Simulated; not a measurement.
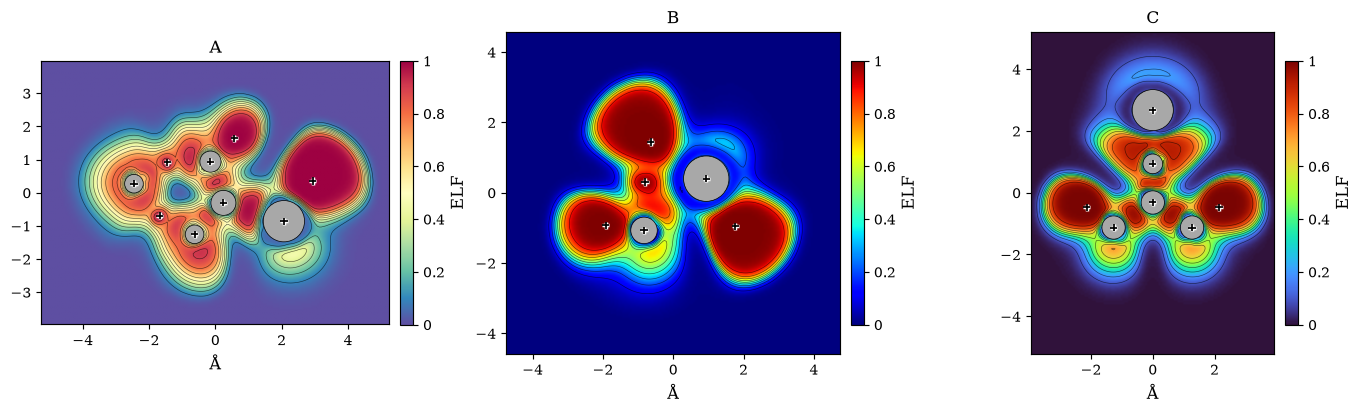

The ELF of 3 systems, each on a plane through atoms (crosses mark nuclei in the plane; grey discs cover the cores).

Method: RKS PBE0-D4/def2-TZVPP.

System 1: C3H8AlN, the plane of atoms N5, C6 and C7. The product side of a reaction path; geometry: PBE0-D4/def2-TZVP; a saddle point, not a minimum.

```xyz
13

Al   -1.2241   -2.2393    0.8462
C     0.0538    1.5531    0.6572
H    -2.7024   -2.5087    0.3497
H    -0.4206   -3.2040    1.8097
N    -0.4323   -0.7905    0.2986
C     0.1372    0.2507   -0.0947
C     0.9583    0.2974   -1.3565
H    -0.5556    1.4421    1.5520
H    -0.3742    2.3323    0.0189
H     1.0556    1.8926    0.9382
H     1.9808    0.6163   -1.1320
H     0.5440    1.0362   -2.0496
H     0.9797   -0.6783   -1.8377
```

System 2: C2H10Ge, the plane of atoms Ge1, C2 and H8. A transition-state structure; geometry: PBE0-D4/def2-TZVP.

```json
{"atom": "Ge", "x (Å)": "-0.1196", "y (Å)": "-0.7519", "z (Å)": "0.0419"}
{"atom": "C", "x (Å)": "0.5472", "y (Å)": "0.9264", "z (Å)": "1.4679"}
{"atom": "H", "x (Å)": "0.6188", "y (Å)": "-2.0702", "z (Å)": "0.3206"}
{"atom": "H", "x (Å)": "-1.3699", "y (Å)": "-0.7594", "z (Å)": "1.0121"}
{"atom": "C", "x (Å)": "-0.8779", "y (Å)": "-0.3497", "z (Å)": "-1.7072"}
{"atom": "H", "x (Å)": "1.1399", "y (Å)": "0.4176", "z (Å)": "0.3345"}
{"atom": "H", "x (Å)": "1.5272", "y (Å)": "-0.0923", "z (Å)": "-0.6239"}
{"atom": "H", "x (Å)": "1.4421", "y (Å)": "1.5635", "z (Å)": "1.5041"}
{"atom": "H", "x (Å)": "-0.3335", "y (Å)": "1.5594", "z (Å)": "1.3585"}
{"atom": "H", "x (Å)": "0.4965", "y (Å)": "0.3371", "z (Å)": "2.3833"}
{"atom": "H", "x (Å)": "-0.9584", "y (Å)": "0.7331", "z (Å)": "-1.8142"}
{"atom": "H", "x (Å)": "-1.8777", "y (Å)": "-0.7829", "z (Å)": "-1.7792"}
{"atom": "H", "x (Å)": "-0.2348", "y (Å)": "-0.7309", "z (Å)": "-2.4984"}
```

System 3: CH7NO2Si, the plane of atoms C3, O5 and H6. A transition-state structure; geometry: PBE0-D4/def2-TZVP.

```xyz
12

H    -0.7364    1.5825   -0.7011
N    -0.7233    0.7994    0.3363
C     0.0464   -0.2067    0.0268
Si    0.4189   -1.6697    1.1913
O     0.6091   -0.2570   -1.1287
H     0.2351    0.7383   -1.6842
O    -0.4054    1.7798   -1.8331
H    -1.1462    0.7870    1.2511
H    -0.0575   -2.9189    0.5513
H    -0.2926   -1.4471    2.4780
H     1.8823   -1.7332    1.4203
H     0.1694    2.5455   -1.9081
```

Q: Match each panel to its system.

A: Panel A is system 3, CH7NO2Si: the plane holds H, N, C, Si and O. N2···H1 (1.30 Å): the ELF peaks at about 0.90 between the atoms. Panel B is system 2, C2H10Ge: the plane holds Ge, C and H. C–H (1.10 Å): the ELF climbs to about 1 towards the hydrogen, as it does in any bond to H; an ordinary covalent bond to hydrogen. Panel C is system 1, C3H8AlN: the plane holds Al, C, N and H. C–N (1.25 Å): the ELF peaks at about 0.90 between the atoms: a multiple bond.

Time and hardware: 3 timed runs behind this (PBE0-D4/def2-TZVPP; inputs of 12 to 13 atoms) took 0.95 to 1.6 s of wall time each, on 8 threads of Intel Xeon 6975P-C or Intel Xeon Platinum 8488C. Launch command: `dft run in.yaml --threads 8 --pin off --events-out ev --progress --plain --max-ram 19148MiB`. The hosts were shared with other jobs. The program was a development build.
